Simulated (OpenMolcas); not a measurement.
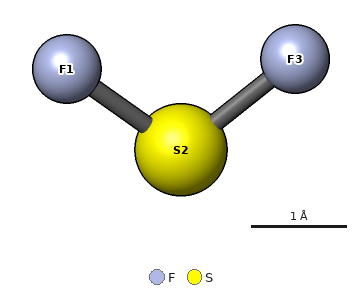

*The structure (ball-and-stick view, seen at a tilt; atoms are numbered from 1 in the order of the input).*

Bond lengths as drawn: F–S 1.59 Å.

**Excited-state calculation, with input and output: SF$_{2}$ (part 1 of 4)**

- system: SF$_{2}$ (sulfur difluoride)
- method: CASPT2/ANO-S-VTZP (OpenMolcas 26.06)

The geometry comes from this level: PBE0-D4/def2-TZVP.

### Input
```
&GATEWAY
 COORD
 mol.xyz
 BASIS
 ANO-S-VTZP
 GROUP
 NoSym
 RICD

&SEWARD

&RASSCF
 FILEORB
 $CurrDir/step2.RasOrb
 SPIN
 1
 NACTEL
 10 0 0
 INACTIVE
 12
 RAS2
 7
 CIROOT
 4 4 1
 ORBLISTING
 Nothing

&CASPT2
 MULTISTATE
 all
 IPEA
 0
 IMAGINARY
 0.2

&RASSI
 NROFJOBIPHS
 1 all
 IPHNAMES
 JOBMIX
 EJOB
```

### File mol.xyz
```
3

F      0.440140     1.116450     0.365400
S     -0.601990     0.126530    -0.315250
F      0.161840    -1.242970    -0.050150
```

Command:
```bash
export MOLCAS_MEM=1860
pymolcas step6.input > step6.log
```

### Output
```
--- Start Module: gateway ---

                                              &GATEWAY

                       available to each process: 1.9 GB of memory, 1 thread

++    Symmetry information:
      ---------------------

                    Character Table for C1

                             E
                    a        1  x, y, xy, Rz, z, xz, Ry, yz, Rx, I
--

++    Basis set information:
      ----------------------

      Basis set label: F.ANO-S...4S3P2D.

      Electronic valence basis set:
      ------------------
      Associated Effective Charge   9.000000 au
      Associated Actual Charge      9.000000 au
      Nuclear Model: Point charge

      Shell  nPrim  nBasis  Cartesian Spherical Contaminant
         s      10       4        X
         p       6       3        X
         d       3       2                 X

      Basis set label: S.ANO-S...5S4P2D.

      Electronic valence basis set:
      ------------------
      Associated Effective Charge  16.000000 au
      Associated Actual Charge     16.000000 au
      Nuclear Model: Point charge

      Shell  nPrim  nBasis  Cartesian Spherical Contaminant
         s      13       5        X
         p      10       4        X
         d       4       2                 X

      Basis set label: F.ANO-S...4S3P2D.

      Electronic valence basis set:
      ------------------
      Associated Effective Charge   9.000000 au
      Associated Actual Charge      9.000000 au
      Nuclear Model: Point charge

      Shell  nPrim  nBasis  Cartesian Spherical Contaminant
         s      10       4        X
         p       6       3        X
         d       3       2                 X
--

++    Molecular structure info:
      -------------------------

                    ************************************************
                    **** Cartesian Coordinates / bohr, angstrom ****
                    ************************************************

     Center  Label                x              y              z                     x              y              z
        1      F1               0.831744       2.109785       0.690506              0.440140       1.116450       0.365400
        2      S2              -1.137596       0.239107      -0.595736             -0.601990       0.126530      -0.315250
        3      F3               0.305833      -2.348873      -0.094770              0.161840      -1.242970      -0.050150

                    ***************************************
                    *    InterNuclear Distances / bohr    *
                    ***************************************

               1 F1            2 S2            3 F3
    1 F1       0.000000
    2 S2       3.005354        0.000000
    3 F3       4.557726        3.005345        0.000000

                    *******************************************
                    *    InterNuclear Distances / angstrom    *
                    *******************************************

               1 F1            2 S2            3 F3
    1 F1       0.000000
    2 S2       1.590365        0.000000
    3 F3       2.411845        1.590360        0.000000
--

            Nuclear Potential Energy            113.60114102 au

--- Stop Module: gateway /rc=_RC_ALL_IS_WELL_ ---

--- Start Module: seward ---

                                              &SEWARD

                       available to each process: 1.9 GB of memory, 1 thread

               SEWARD will generate:
                  Multipole Moment integrals up to order  2
                  Kinetic Energy integrals
                  Nuclear Attraction integrals (point charge)
                  One-Electron Hamiltonian integrals
                  Velocity integrals
                  Orbital angular momentum around ( -0.2109   0.0443  -0.1105 )
                  Velocity quadrupole around ( -0.2109   0.0443  -0.1105 )
                  RI decomposed two-electron repulsion integrals stored Cholesky style
                   - acCD auxiliary basis
                   - CD Threshold:   1.00E-04

                   Integrals are discarded if absolute value <: 1.00E-14
                   Integral cutoff threshold is set to       <: 1.00E-16

            Nuclear Potential Energy            113.60114102 au

      Basis set specifications :
      Symmetry species         a
      Basis functions           73

--- Stop Module: seward /rc=_RC_ALL_IS_WELL_ ---
--- Module seward spent 1 second ---

--- Start Module: rasscf ---

                                              &RASSCF

                       available to each process: 1.9 GB of memory, 1 thread

      Header of the ONEINT file:
      --------------------------

      OrdInt status: non-squared

      Cartesian coordinates in angstrom:
      -----------------------------------------------------
      No.  Label        X            Y            Z
      -----------------------------------------------------
       1   F1         0.44014000   1.11645000   0.36540000
       2   S2        -0.60199000   0.12653000  -0.31525000
       3   F3         0.16184000  -1.24297000  -0.05015000
      -----------------------------------------------------
      Nuclear repulsion energy =  113.60114102

++    Wave function specifications:
      -----------------------------

      Number of closed shell electrons          24
      Number of electrons in active shells      10
      Max number of holes in RAS1 space          0
      Max nr of electrons in RAS3 space          0
      Number of inactive orbitals               12
      Number of active orbitals                  7
      Number of secondary orbitals              54
      Spin quantum number                      0.0
      State symmetry                             1
--

++    Orbital specifications:
      -----------------------

      Symmetry species                           1
                                                 a
      Frozen orbitals                            0
      Inactive orbitals                         12
      Active orbitals                            7
      RAS1 orbitals                              0
      RAS2 orbitals                              7
      RAS3 orbitals                              0
      Secondary orbitals                        54
      Deleted orbitals                           0
      Number of basis functions                 73
--

++    CI expansion specifications:
      ----------------------------

      Number of CSFs                           196
      Number of spin combinations              231
      Number of determinants                   441
      Number of root(s) required                 4
      Root chosen for geometry opt.              4
      CI roots used                              1     2     3     4
      weights                                0.250 0.250 0.250 0.250
      highest root included in the CI            4
      max. size of the explicit Hamiltonian    196
--

++    Optimization specifications:
      ----------------------------

      RASSCF algorithm: LK RI/DF
      Maximum number of macro iterations       200
      Maximum number of SX iterations          100
      Threshold for RASSCF energy            1.000E-08
      Threshold for max MO rotation          1.000E-01
      Threshold for max BLB element          1.000E-04
      Level shift parameter                  5.000E-01
      Make Quasi-Newton update
--

      The MO-coefficients are taken from the file:
      step2.RasOrb
      Title: RASSCF average (pseudo-natural) orbitals

      Total molecular charge    0.00

      ************************************************************************************************************************
      *                                            Wave function control section                                             *
      ************************************************************************************************************************

                                         RASSCF iterations: Energy and convergence statistics
                                         ----------------------------------------------------

          iter iter root      energy       change     param      element    value   shift minimum  type update hh:mm:ss
 Nr of preliminary CI iterations:   1
        1   1    4    0  -596.26796949    0.00E+00   1.36E-05   10  59 1  1.39E-05   0.22   0.00    SX    NO    0:00:00
        2   1    3    0  -596.26796949   -5.11E-10  -1.29E-05   13  61 1 -3.16E-06   0.22   0.00    SX    NO    0:00:00
        3   1    3    0  -596.26796949   -4.76E-11   9.39E-06   12  27 1 -4.34E-06   0.22   0.00    SX    NO    0:00:00
        4   1    3    0  -596.26796949   -4.23E-11  -7.82E-06   11  58 1 -1.23E-06   0.22   0.00    SX    NO    0:00:00
      Convergence after  4 iterations
        5   1    3    0  -596.26796949   -8.07E-12  -7.82E-06   12  27 1 -1.34E-06   0.22   0.00    SX    NO    0:00:00

      ************************************************************************************************************************
                                                      Wave function printout:
                       occupation of active orbitals, and spin coupling of open shells (u,d: Spin up or down)
      ************************************************************************************************************************

      Note: transformation to natural orbitals
      has been made, which may change the order of the CSFs.

      printout of CI-coefficients larger than  0.05 for root  1
      energy=    -596.444970
      conf/sym  1111111     Coeff  Weight
             1  2222200  -0.98613 0.97244
             6  2220220   0.09008 0.00811
            15  2222002   0.05476 0.00300
            66  u22d2ud  -0.06101 0.00372

      printout of CI-coefficients larger than  0.05 for root  2
      energy=    -596.296159
      conf/sym  1111111     Coeff  Weight
             2  2222ud0  -0.98787 0.97589
             7  2222u0d  -0.05135 0.00264
            19  2220ud2   0.05615 0.00315

      printout of CI-coefficients larger than  0.05 for root  3
      energy=    -596.215600
      conf/sym  1111111     Coeff  Weight
             2  2222ud0   0.05140 0.00264
             7  2222u0d  -0.98265 0.96561
            14  2220u2d  -0.09291 0.00863
            65  u222dud   0.05867 0.00344

      printout of CI-coefficients larger than  0.05 for root  4
      energy=    -596.115148
      conf/sym  1111111     Coeff  Weight
             4  2222020  -0.96600 0.93315
             6  2220220   0.11496 0.01322
            15  2222002   0.15059 0.02268
            51  2u2ud2d  -0.06535 0.00427
           111  2022220   0.05967 0.00356

      Natural orbitals and occupation numbers for root  1
      sym 1:   1.988420   1.999832   1.995314   1.972733   1.991244   0.027701   0.024757

      Natural orbitals and occupation numbers for root  2
      sym 1:   1.992522   1.993809   1.994182   1.984651   1.005551   1.001747   0.027536

      Natural orbitals and occupation numbers for root  3
      sym 1:   1.987194   1.988967   1.996719   1.975935   1.010882   0.035483   1.004821

      Natural orbitals and occupation numbers for root  4
      sym 1:   1.991500   1.979348   1.997250   1.958088   0.060455   1.938836   0.074523

      ************************************************************************************************************************
      *                                                    Final results                                                     *
      ************************************************************************************************************************

++    Final optimization conditions:
      ------------------------------

      Average CI energy                            -596.26796949
      RASSCF energy for state  4                   -596.11514837
      Super-CI energy                                -0.00000000
      RASSCF energy change                           -0.00000000
      Max change in MO coefficients               6.408E-06
      Max non-diagonal density matrix element    -7.819E-06
      Maximum BLB matrix element                 -1.345E-06
      (orbital pair  12,  27 in symmetry   1)
      Norm of electronic gradient            1.430E-01
--

      Final state energy(ies):
      ------------------------

::    RASSCF root number  1 Total energy:   -596.44497011
::    RASSCF root number  2 Total energy:   -596.29615931
::    RASSCF root number  3 Total energy:   -596.21560015
::    RASSCF root number  4 Total energy:   -596.11514837
      Von Neumann Entropy (Root   1) =  0.20161

      Mulliken population analysis for root number:  1
      -----------------------------------------------

++    Molecular charges:
      ------------------

      Mulliken charges per centre
      ---------------------------

                F1      S2      F3
      Total    9.4305 15.1468  9.4227

      N-E     -0.4305  0.8532 -0.4227

      Total electronic charge=   34.000000

      Total            charge=   -0.000000
--

      Expectation values of various properties for root number:  1
      -----------------------------------------------------------

++    Molecular properties:
      ---------------------

      Charge (e):
                      =   -0.0000
      Dipole Moment (debye):
      Origin of the operator (angstrom)=   -0.1116    0.0235   -0.0585
                   X= -1.1779E+00               Y=  2.3663E-01               Z= -6.1808E-01           Total=  1.3511E+00
      Quadrupole Moment (debye*angstrom):
      Origin of the operator (angstrom)=   -0.1116    0.0235   -0.0585
                  XX= -2.2025E+01              XY= -2.7192E-01              XZ=  6.8530E-01              YY= -2.3014E+01
                  YZ= -1.1317E-01              ZZ= -2.2970E+01
      In traceless form (debye*angstrom)
                  XX=  9.6727E-01              XY= -4.0788E-01              XZ=  1.0279E+00              YY= -5.1607E-01
                  YZ= -1.6976E-01              ZZ= -4.5120E-01
--

      LoProp population analysis for root number:  1
      -----------------------------------------------

++    LoProp analysis:
      ----------------

++    Static properties:
      ------------------

      LoProp Charges per center

                   F1       S2       F3
      Nuclear      9.0000  16.0000   9.0000
      Electronic  -9.4344 -15.1438  -9.4219

      Total       -0.4344   0.8562  -0.4219
--

      Natural Bond Order analysis for root number:  1

++    Natural Bond Order analysis
      ---------------------------
      Based on LoProp computed density
      -------------------------------------------------------------------------------------
      Atom A       Atom B       Bond Order
      -------------------------------------------------------------------------------------
      NBO located      1.000 non-bonded electrons on atom F1
      NBO located      0.983 non-bonded electrons on atom F1
      NBO located      0.995 non-bonded electrons on atom S2
      NBO located      0.999 non-bonded electrons on atom S2
      NBO located      1.000 non-bonded electrons on atom S2
      NBO located      0.999 non-bonded electrons on atom S2
      NBO located      1.000 non-bonded electrons on atom S2
      NBO located      0.976 non-bonded electrons on atom F3
      NBO located      1.000 non-bonded electrons on atom F3
      NBO located      0.992 non-bonded electrons on atom F3
      The remaining    6.961 electrons are to be considered as diffuse
--

--

      Von Neumann Entropy (Root   2) =  1.10856

      Mulliken population analysis for root number:  2
      -----------------------------------------------

++    Molecular charges:
      ------------------

      Mulliken charges per centre
      ---------------------------

                F1      S2      F3
      Total    9.4237 15.1928  9.3835

      N-E     -0.4237  0.8072 -0.3835

      Total electronic charge=   34.000000

      Total            charge=   -0.000000
--

      Expectation values of various properties for root number:  2
      -----------------------------------------------------------

++    Molecular properties:
      ---------------------

      Charge (e):
                      =   -0.0000
      Dipole Moment (debye):
      Origin of the operator (angstrom)=   -0.1116    0.0235   -0.0585
                   X= -5.1039E-01               Y= -4.6898E-02               Z= -2.8449E-01           Total=  5.8620E-01
      Quadrupole Moment (debye*angstrom):
      Origin of the operator (angstrom)=   -0.1116    0.0235   -0.0585
                  XX= -2.3034E+01              XY= -3.9893E-01              XZ= -8.7727E-01              YY= -2.5666E+01
                  YZ= -6.8181E-01              ZZ= -2.2068E+01
      In traceless form (debye*angstrom)
                  XX=  8.3305E-01              XY= -5.9839E-01              XZ= -1.3159E+00              YY= -3.1150E+00
                  YZ= -1.0227E+00              ZZ=  2.2820E+00
--
```

Timing: the OpenMolcas run behind this (3 atoms in its input) took 13 s of wall time on one thread of Intel Xeon Platinum 8259CL (Skylake/Cascade Lake). The host was shared, so the time is rough.
